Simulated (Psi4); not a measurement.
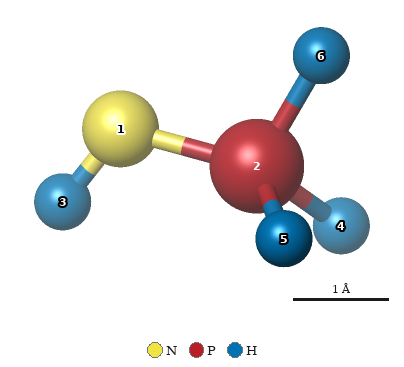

The structure as given in the input (ball-and-stick view, seen at a tilt; atoms are numbered from 1 in the order of the input).

Single-point calculation of PNH₄ (charge −1) (part 1 of 2)

System: PNH₄, charge −1, multiplicity 2.
Method: M06-L/cc-pCVQZ, UKS (Psi4 1.11).

The geometry is that of the parent species in another charge or spin state. The geometry comes from this level: GFN2-xTB.

The program's output
```
Psi4 1.11 release

   => Loading Basis Set <=

    Name: CC-PCVQZ
    Role: ORBITAL
    Keyword: BASIS

         ---------------------------------------------------------
                                   SCF
                              UKS Reference
                        1 Threads,   1525 MiB Core
         ---------------------------------------------------------

  ==> Geometry <==

    Molecular point group: c1
    Full point group: C1

    Geometry (in Angstrom), charge = -1, multiplicity = 2:

       Center              X                  Y                   Z               Mass
    ------------   -----------------  -----------------  -----------------  -----------------
         N            0.547376224623    -0.661257093024     0.687767634191    14.003074004430
         P           -0.223843775377     0.276402906976    -0.261872365809    30.973761998420
         H            0.968186224623    -1.467917093024     0.253417634191     1.007825032230
         H           -1.366753775377    -0.128217093024    -0.961602365809     1.007825032230
         H            0.398206224623     0.982182906976    -1.298652365809     1.007825032230
         H           -0.725623775377     1.306922906976     0.498947634191     1.007825032230

  Running in c1 symmetry.

  Rotational constants: A =      3.18185  B =      0.53889  C =      0.52543 [cm^-1]
  Rotational constants: A =  95389.37926  B =  16155.61816  C =  15752.02553 [MHz]
  Nuclear repulsion =   66.191009531758780

  Charge       = -1
  Multiplicity = 2
  Electrons    = 27
  Nalpha       = 14
  Nbeta        = 13

  ==> Algorithm <==

  SCF Algorithm Type is DF.
  DIIS enabled.
  MOM disabled.
  Fractional occupation disabled.
  Guess Type is SAD.
  Energy threshold   = 1.00e-06
  Density threshold  = 1.00e-06
  Integral threshold = 1.00e-12

  ==> Primary Basis <==

  Basis Set: CC-PCVQZ
    Blend: CC-PCVQZ
    Number of shells: 93
    Number of basis functions: 313
    Number of Cartesian functions: 383
    Spherical Harmonics?: true
    Max angular momentum: 4

  ==> DFT Potential <==

   => LibXC <=

    Version 7.1.2

   => Composite Functional: M06-L <=

    M06-L Meta-GGA XC Functional

    Deriv               =              1
    GGA                 =           TRUE
    Meta                =           TRUE

    Exchange Hybrid     =          FALSE
    MP2 Hybrid          =          FALSE

   => Exchange Functionals <=

    1.0000   XC_MGGA_X_M06_L

   => Correlation Functionals <=

    1.0000   XC_MGGA_C_M06_L

   => LibXC Density Thresholds  <==

    XC_MGGA_C_M06_L:  1.00E-12
    XC_MGGA_X_M06_L:  1.00E-15

   => Molecular Quadrature <=

    Radial Scheme          =       TREUTLER
    Pruning Scheme         =           NONE
    Nuclear Scheme         =       TREUTLER

    Blocking Scheme        =         OCTREE
    BS radius alpha        =              1
    Pruning alpha          =              1
    Radial Points          =             99
    Spherical Points       =            590
    Total Points           =         335923
    Total Blocks           =           2448
    Max Points             =            256
    Max Functions          =            300
    Weights Tolerance      =       1.00E-15

   => Loading Basis Set <=

    Name: (CC-PCVQZ AUX)
    Role: JKFIT
    Keyword: DF_BASIS_SCF

  ==> Integral Setup <==

  DFHelper Memory: AOs need 0.213 GiB; user supplied 0.213 GiB.
  SCF_SUBTYPE=INCORE selected. In-core MEM_DF algorithm will be used.
  Using in-core AOs.

  ==> MemDFJK: Density-Fitted J/K Matrices <==

    J tasked:                   Yes
    K tasked:                    No
    wK tasked:                   No
    Memory [MiB]:               218
    Algorithm:                 Core
    Schwarz Cutoff:           1E-12
    Mask sparsity (%):       4.8546
    Fitting Condition:        1E-10

   => Auxiliary Basis Set <=

  Basis Set: (CC-PCVQZ AUX)
    Blend: DEF2-UNIVERSAL-JKFIT
    Number of shells: 87
    Number of basis functions: 277
    Number of Cartesian functions: 328
    Spherical Harmonics?: true
    Max angular momentum: 4

  Cached 16.7% of DFT collocation blocks in 0.756 [GiB].

  Minimum eigenvalue in the overlap matrix is 2.9799557967E-05.
  Reciprocal condition number of the overlap matrix is 3.9384880199E-06.
    Using symmetric orthogonalization.

  ==> Pre-Iterations <==

  SCF Guess: Superposition of Atomic Densities via on-the-fly atomic UHF (no occupation information).

   -------------------------
    Irrep   Nso     Nmo
   -------------------------
     A        313     313
   -------------------------
    Total     313     313
   -------------------------

  ==> Iterations <==

                           Total Energy        Delta E     RMS |[F,P]|

   @DF-UKS iter SAD:  -398.29548456091248   -3.98295e+02   0.00000e+00
   @DF-UKS iter   1:  -397.88667858642623    4.08806e-01   3.50659e-03 ADIIS/DIIS
   @DF-UKS iter   2:  -394.20123653861117    3.68544e+00   6.92683e-03 ADIIS/DIIS
   @DF-UKS iter   3:  -398.26292508535772   -4.06169e+00   1.59002e-03 ADIIS/DIIS
   @DF-UKS iter   4:  -398.34504408508860   -8.21190e-02   1.22723e-03 ADIIS/DIIS
   @DF-UKS iter   5:  -398.42798885008483   -8.29448e-02   2.94435e-04 ADIIS/DIIS
   @DF-UKS iter   6:  -398.43149501893856   -3.50617e-03   1.05748e-04 ADIIS/DIIS
   @DF-UKS iter   7:  -398.43187707302332   -3.82054e-04   2.94395e-05 DIIS
   @DF-UKS iter   8:  -398.43191722455134   -4.01515e-05   1.71620e-05 DIIS
   @DF-UKS iter   9:  -398.43193108328853   -1.38587e-05   6.50678e-06 DIIS
   @DF-UKS iter  10:  -398.43193498517803   -3.90189e-06   3.09921e-06 DIIS
   @DF-UKS iter  11:  -398.43193730503248   -2.31985e-06   2.11295e-06 DIIS
   @DF-UKS iter  12:  -398.43193949555251   -2.19052e-06   1.62300e-06 DIIS
   @DF-UKS iter  13:  -398.43194309499546   -3.59944e-06   1.14157e-06 DIIS
   @DF-UKS iter  14:  -398.43194499693794   -1.90194e-06   6.41529e-07 DIIS
   @DF-UKS iter  15:  -398.43194586014152   -8.63204e-07   4.88487e-07 DIIS
  Energy and wave function converged.

  ==> Post-Iterations <==

   Electrons on quadrature grid:
      Nalpha   =   13.9999995743 ; deviation = -4.257e-07
      Nbeta    =   12.9999999911 ; deviation = -8.932e-09
      Ntotal   =   26.9999995654 ; deviation = -4.346e-07

   @Spin Contamination Metric:   2.293142309E-03
   @S^2 Expected:                7.500000000E-01
   @S^2 Observed:                7.522931423E-01
   @S   Expected:                5.000000000E-01
   @S   Observed:                5.000000000E-01

    Orbital Energies [Eh]
    ---------------------

    Alpha Occupied:

       1A    -76.580740     2A    -13.896252     3A     -6.327940
       4A     -4.439121     5A     -4.438962     6A     -4.435076
       7A     -0.592336     8A     -0.391625     9A     -0.220456
      10A     -0.182594    11A     -0.168252    12A     -0.036066
      13A     -0.000780    14A      0.159594

    Alpha Virtual:

      15A      0.197398    16A      0.220894    17A      0.240387
      18A      0.250595    19A      0.304432    20A      0.315523
      21A      0.383531    22A      0.393040    23A      0.393593
      24A      0.407052    25A      0.424725    26A      0.467409
      27A      0.480221    28A      0.511384    29A      0.561811
      30A      0.591864    31A      0.605246    32A      0.641164
      33A      0.733303    34A      0.741723    35A      0.745507
      36A      0.806927    37A      0.814926    38A      0.826874
      39A      0.842391    40A      0.883217    41A      0.888195
      42A      0.947409    43A      0.961360    44A      0.994743
      45A      1.011235    46A      1.060703    47A      1.061525
      48A      1.153387    49A      1.172018    50A      1.202625
      51A      1.228433    52A      1.241883    53A      1.273857
      54A      1.278904    55A      1.335555    56A      1.350935
      57A      1.390609    58A      1.401638    59A      1.424036
      60A      1.433742    61A      1.439800    62A      1.535232
      63A      1.536169    64A      1.600973    65A      1.657956
      66A      1.683279    67A      1.700039    68A      1.739110
      69A      1.839346    70A      1.887000    71A      1.967926
      72A      2.170914    73A      2.185083    74A      2.197204
      75A      2.248837    76A      2.280361    77A      2.314627
      78A      2.322014    79A      2.387389    80A      2.446913
      81A      2.452888    82A      2.480655    83A      2.491158
      84A      2.549484    85A      2.597645    86A      2.606621
      87A      2.628176    88A      2.642670    89A      2.677289
      90A      2.689665    91A      2.709332    92A      2.764481
      93A      2.777709    94A      2.801145    95A      2.824188
      96A      2.839744    97A      2.858488    98A      2.914197
      99A      2.918519   100A      2.943227   101A      2.989430
     102A      2.991445   103A      3.017756   104A      3.046572
     105A      3.059382   106A      3.063081   107A      3.105786
     108A      3.140044   109A      3.145894   110A      3.185624
     111A      3.213307   112A      3.228097   113A      3.320150
     114A      3.331869   115A      3.379973   116A      3.394754
     117A      3.438756   118A      3.520109   119A      3.593848
     120A      3.636868   121A      3.658507   122A      3.729323
     123A      3.816521   124A      3.836135   125A      3.923940
     126A      3.972835   127A      3.994872   128A      4.015285
     129A      4.059061   130A      4.119928   131A      4.169539
     132A      4.231758   133A      4.245986   134A      4.315055
     135A      4.396324   136A      4.414713   137A      4.486882
     138A      4.555810   139A      4.639320   140A      4.892903
     141A      4.950057   142A      5.336814   143A      5.367535
     144A      6.016952   145A      6.271526   146A      6.298039
     147A      6.300199   148A      6.343697   149A      6.356407
     150A      6.381315   151A      6.401869   152A      6.457552
     153A      6.480709   154A      6.665720   155A      6.697177
     156A      6.765825   157A      6.768184   158A      6.832188
     159A      6.850379   160A      6.887630   161A      6.971058
     162A      7.004469   163A      7.035482   164A      7.132306
     165A      7.147758   166A      7.250423   167A      7.262368
     168A      7.304429   169A      7.318022   170A      7.358434
     171A      7.486379   172A      7.550483   173A      7.629454
     174A      7.664615   175A      7.735148   176A      7.811030
     177A      7.836232   178A      7.955238   179A      7.982575
     180A      8.082603   181A      8.122489   182A      8.132159
     183A      8.218317   184A      8.220757   185A      8.249492
     186A      8.314938   187A      8.420535   188A      8.508193
     189A      8.570719   190A      8.590248   191A      8.617947
     192A      8.625137   193A      8.642575   194A      8.694749
     195A      8.714764   196A      8.752418   197A      8.762621
     198A      8.762937   199A      8.796047   200A      8.861978
     201A      8.925311   202A      8.930239   203A      8.931905
     204A      8.974965   205A      9.003701   206A      9.018347
     207A      9.095063   208A      9.138089   209A      9.149654
     210A      9.185656   211A      9.231906   212A      9.312575
     213A      9.331535   214A      9.414089   215A      9.440654
     216A      9.454914   217A      9.518231   218A      9.645600
     219A      9.682250   220A      9.709638   221A      9.731110
     222A      9.752991   223A      9.824500   224A      9.948308
     225A      9.967078   226A     10.042972   227A     10.088067
     228A     10.173396   229A     10.283335   230A     10.650486
     231A     10.732837   232A     10.962769   233A     11.013011
     234A     11.163991   235A     12.282868   236A     12.325418
     237A     12.395817   238A     13.224823   239A     14.758719
     240A     14.838138   241A     15.278993   242A     15.492001
     243A     16.329255   244A     16.365825   245A     16.431708
     246A     16.535541   247A     16.717304   248A     16.729171
     249A     16.934169   250A     24.026791   251A     26.188805
```

Cost: the Psi4 run behind this (6 atoms in its input) took 3.7 min (wall time) on one thread of Intel Xeon Platinum 8488C (Sapphire Rapids). Command: `psi4 calc.inp calc.out -n 1`. The host was shared with other jobs.
